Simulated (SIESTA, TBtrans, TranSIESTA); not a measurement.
# Transport through 7 atomic layers of GaAs(001), As-terminated, between Ag(100) leads (relaxed at zero bias, lead layers held), part 4 of 4

Which level of theory is enough for the transmission of 7 atomic layers of GaAs(001), As-terminated, between Ag(100) leads (relaxed at zero bias, lead layers held)? The current runs along the third cell vector; the first and last atoms are layers of the leads.

SIESTA 5.4.2, TranSIESTA 5.4.2 and TBtrans 5.4.2; PBE, numerical atomic orbitals (DZP), PseudoDojo norm-conserving files converted to PSML; other levels are named step by step (the session's first sound run).

So far, conductance (G₀): step 5 (T(E) at 0 V) 0.154; step 7 (case periodic cell) 0.156; step 9 (case basis SZP, periodic cell) 0.146; step 11 (LDA PseudoDojo norm-conserving, case functional LDA, periodic …) 0.173. Also open channels of the lead: step 5 1.84; step 9 1.84.

## Step 13: T(E) at 0 V (run 2)

This step: PBE, numerical atomic orbitals (DZP), PseudoDojo norm-conserving files converted to PSML; Hamiltonian of the periodic cell between leads' self-energies (TBtrans 5.4.2).

File TBT.fdf:

```
TS.Voltage 0 eV
TBT.HS DEV.TSHS
%block TBT.k
  24 0 0 0.0
  0 24 0 0.0
  0 0 1 0.0
%endblock TBT.k
%block TBT.Contour.line
  from -0.62 eV to 0.62 eV
  delta 0.04 eV
  method mid-rule
%endblock TBT.Contour.line
TBT.T.Bulk true
TBT.DOS.Gf true
TBT.T.Eig 0
TBT.Elecs.Eta 0.0001 eV
%include DEV.fdf
```

Started as:

```sh
$ OMP_NUM_THREADS=1 mpirun -n 4 tbtrans TBT.fdf > dense.tbt0.out
```

Output:

```text
[set-up: chosen lines alone; mixer, timer, moment and ruler lines and repeats of a warning are left out throughout]
                           *  WELCOME TO TBtrans  *
reinit: Reading from file TBT.fdf
reinit: System Label: DEV
tbt: Number of transport k-points = 290
tbt: Electronic temperature (reference)             =  300.0000 K
tbt: No applied bias
tbt:           >> Electrodes <<
tbt: >> Left
tbt:   Chemical shift                               =    0.000000 eV
tbt:   Electronic temperature                       =  300.000000 K
[...]
tbt:   Electronic temperature                       =  300.000000 K
tbt:   Electrode self-energy imaginary Eta          =  0.1000E-03 eV
ts:              >> TBtrans contour <<
 Left principal cell is perfect!
 Right principal cell is perfect!
Region (17): [A]-device
  [ 9 -- 25 ]
  [ 1 -- 8 ]
  [ 9 -- 14 ]
  [ 26 -- 33 ]
  [ 19 -- 25 ]
Region (3): [TRI] device region
tbt: [memory] sum of electrode and sparse: 12.906 MB
tbt: Estimated file size of DEV.TBT.nc: 21.381 MB
[...]
Currents (ensure entire Fermi function window):
Left -> Right, V [V] / I [A]:  0.00000     V /  0.00000     A
Left -> Right, V [V] / P [W]:  0.00000     V /  0.00000     W
```

The job ended after 13 min (4 MPI ranks of Arm Neoverse V2, shared host; peak memory 0.24 GiB).

One spin. Transmission against energy, zero at the Fermi level:

```
energy (eV)  transmission
     -0.600         0.200
     -0.520         0.184
     -0.400         0.168
     -0.320         0.164
     -0.240         0.153
     -0.160         0.165
     -0.120         0.149
     -0.040         0.152
      0.000         0.155
      0.040         0.166
      0.080         0.175
      0.120         0.172
      0.240         0.165
      0.320         0.176
      0.400         0.178
      0.520         0.182
      0.600         0.200
```

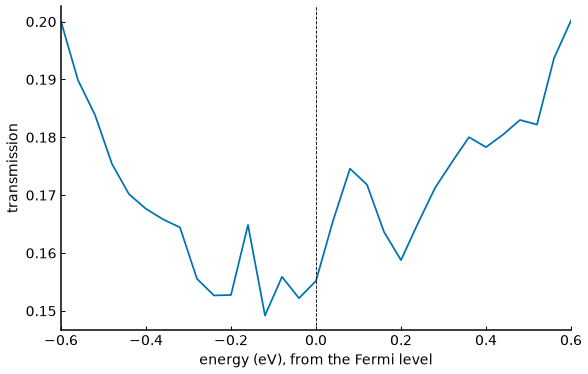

Transmission, plotted against energy.

The conductance is 0.159 G0, 3.0 % over that of the case PBE, DZP. Per area that is a resistance of 0.0140 Ω µm², or 12.8 fΩ m² once the contact resistance of the lead's 1.860 channels (thermal mean) is taken off.

## Step 14: Levels compared

This step: transmission of one junction over levels of basis, functional and code, with cost (SIESTA post-processed).

The levels are set side by side. They share one geometry, unless a row names other leads, so they differ by the settings that each row names.

Times from shared hosts. Ladder, by row:

```
                                 level  program  T at E_F, sum over listed spins  conductance (G0)  r.m.s. of T(E) from the first row  core-minutes, all zero-bias steps
                              PBE, DZP  TBtrans                           0.1613             0.154                                  0                                 51
                         periodic cell  TBtrans                           0.1646             0.156                           0.001252                              32.56
              basis SZP, periodic cell  TBtrans                           0.1552            0.1461                            0.01501                               14.2
         functional LDA, periodic cell  TBtrans                           0.1691            0.1725                            0.03201                              33.98
periodic cell, transverse k mesh 24×24  TBtrans                           0.1552            0.1586                            0.01552                              71.07
```

1e-10 stands for smaller values and for energies where a level's lead has no channel. The transmission by energy, zero at the Fermi level:

```
energy (eV)  PBE, DZP  periodic cell  basis SZP, periodic cell  functional LDA, periodic cell  periodic cell, transverse k mesh …
     -0.600     0.243          0.243                     0.227                          0.267                               0.200
     -0.400     0.174          0.174                     0.159                          0.210                               0.168
     -0.320     0.185          0.187                     0.179                          0.196                               0.164
     -0.200     0.146          0.147                     0.135                          0.171                               0.153
      0.000     0.161          0.165                     0.155                          0.169                               0.155
      0.120     0.172          0.173                     0.147                          0.183                               0.172
      0.200     0.150          0.151                     0.140                          0.187                               0.159
      0.240     0.180          0.181                     0.155                          0.185                               0.165
      0.320     0.193          0.194                     0.169                          0.197                               0.176
      0.400     0.182          0.183                     0.168                          0.226                               0.178
      0.600     0.205          0.206                     0.193                          0.239                               0.200
```

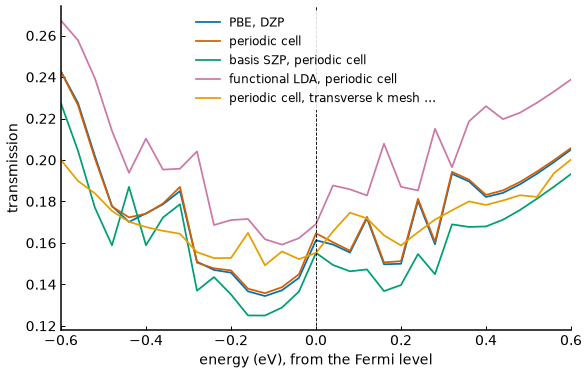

Transmission, plotted against energy.

## Step 15: Results

```
conductance, PBE, DZP                                                                : 0.154 G₀
conductance, periodic cell                                                           : 0.156 G₀
conductance, basis SZP, periodic cell                                                : 0.146 G₀
conductance, functional LDA, periodic cell                                           : 0.173 G₀
conductance, periodic cell, transverse k mesh 24×24                                  : 0.159 G₀
largest force component left on a free atom in the relaxation shown, at its settings : 0.0343 eV/Å
```

In words: The conductance is 0.154 G0 by PBE, DZP and spans 0.146 (basis SZP, periodic cell) to 0.173 G0 (functional LDA, periodic cell) over the 5 levels of the ladder counted here; side tests aren't counted. So the choice matters moderately. In the case PBE, DZP the junction passes 8.4 % of what the lead's channels allow. Among rungs that give a conductance the cost spans 14 to 71 core-minutes on shared hosts, where costs within about 30 % count as alike and the number of cycles enters too; among the ladder's rungs the cheapest within 10 % of the conductance by PBE, DZP is basis SZP, periodic cell, a match at the Fermi level that need not hold over the whole curve. In the case basis SZP, periodic cell T(E) doesn't run one way near the Fermi level; it lies from 0.13 to 0.16 within 0.08 eV. T(E) is not on one transverse mesh throughout (12×12 and 24×24), so differences between cases hold the meshes' errors too. TranSIESTA warns that the electrodes have fewer than the 20 k-points along the current that it recommends. The first level has open boundaries; rungs on a periodic cell are best compared with each other, since against an open run the change of boundary enters too. The barrier is strained to the lead's lattice, with one termination and registry; semilocal functionals give it too small a gap. Of the session's 17 records, 4 are not shown: repeated electrode runs and relaxations, cycles of the same form as earlier ones, some side tests of settings, or summaries that rest on unsound runs.

[Logs are printed without paths, hosts, clocks, repeated set-up lines and the standing remarks that a program may print on its own settings, such as how far it seeks lower states.]

[Hosts, paths, dates, database ids (printed as entryN), source tags and the programs' standing remarks are cut or masked in the printed files.]

[The hand estimate by Mott's formula is printed only where it lies within 25 % of the full integral.]
